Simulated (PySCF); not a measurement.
```yaml
atoms:
  - { symbol: C, position_ang: [0.0525, 3.2388, 1.1010] }
  - { symbol: C, position_ang: [0.3529, 2.2212, 0.5168] }
  - { symbol: Al, position_ang: [0.9330, 0.6491, -0.5211] }
  - { symbol: C, position_ang: [2.2849, -0.6285, 0.2354] }
  - { symbol: O, position_ang: [-0.7143, -0.3634, -0.3544] }
  - { symbol: C, position_ang: [-1.2022, -1.2448, -1.3367] }
  - { symbol: C, position_ang: [-1.4127, -0.4205, 0.8663] }
  - { symbol: H, position_ang: [-0.2152, 4.1243, 1.6115] }
  - { symbol: H, position_ang: [0.8498, 0.7678, -2.0803] }
  - { symbol: H, position_ang: [2.4705, -1.5099, -0.3923] }
  - { symbol: H, position_ang: [3.2619, -0.1491, 0.3570] }
  - { symbol: H, position_ang: [2.0282, -1.0188, 1.2295] }
  - { symbol: H, position_ang: [-2.2357, -0.9986, -1.5983] }
  - { symbol: H, position_ang: [-1.1506, -2.2824, -0.9934] }
  - { symbol: H, position_ang: [-0.5625, -1.1147, -2.2082] }
  - { symbol: H, position_ang: [-1.3518, -1.4203, 1.3058] }
  - { symbol: H, position_ang: [-0.9350, 0.3038, 1.5256] }
  - { symbol: H, position_ang: [-2.4626, -0.1475, 0.7243] }
```

Geometry: GFN2-xTB.

All numbers below come from PBE0/pcSseg-1, SCF density, gas phase, non-relativistic (PySCF).

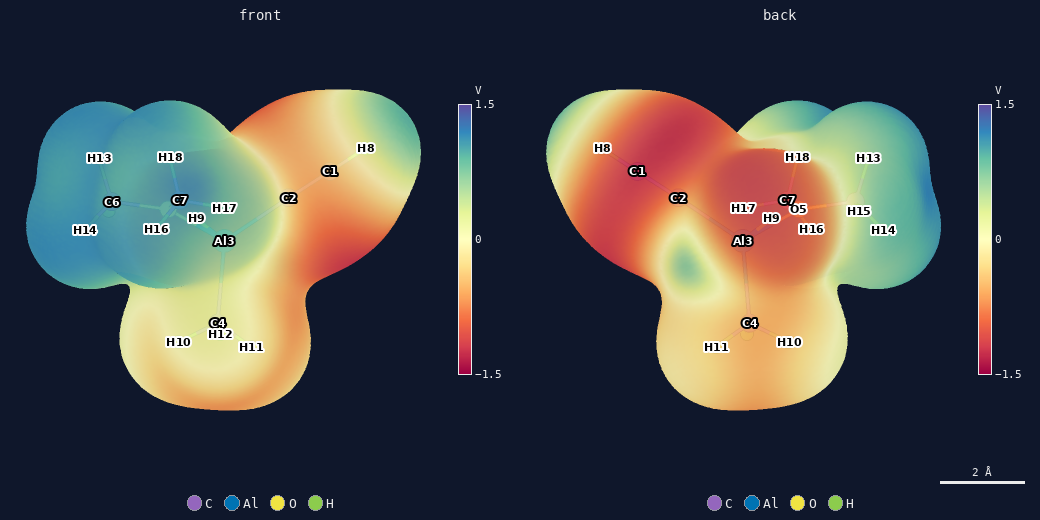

C5H11AlO. The molecular electrostatic potential painted on the density surface at 0.001 e/bohr³, seen from the front and from behind; red is negative and blue positive.

Describe the electrostatic potential map.

The most negative region (about −1.3 V, or −30 kcal/mol for a unit charge) lies over C1 and C2, the most positive (about +1.2 V, or +28 kcal/mol for a unit charge) over the C and H atoms.

The PBE0/pcSseg-1 NMR shielding run behind this (18 atoms in its input) needed 62 s of wall time on one thread of Arm Neoverse N1, with a peak memory of 0.82 GiB. The host was shared with other jobs.
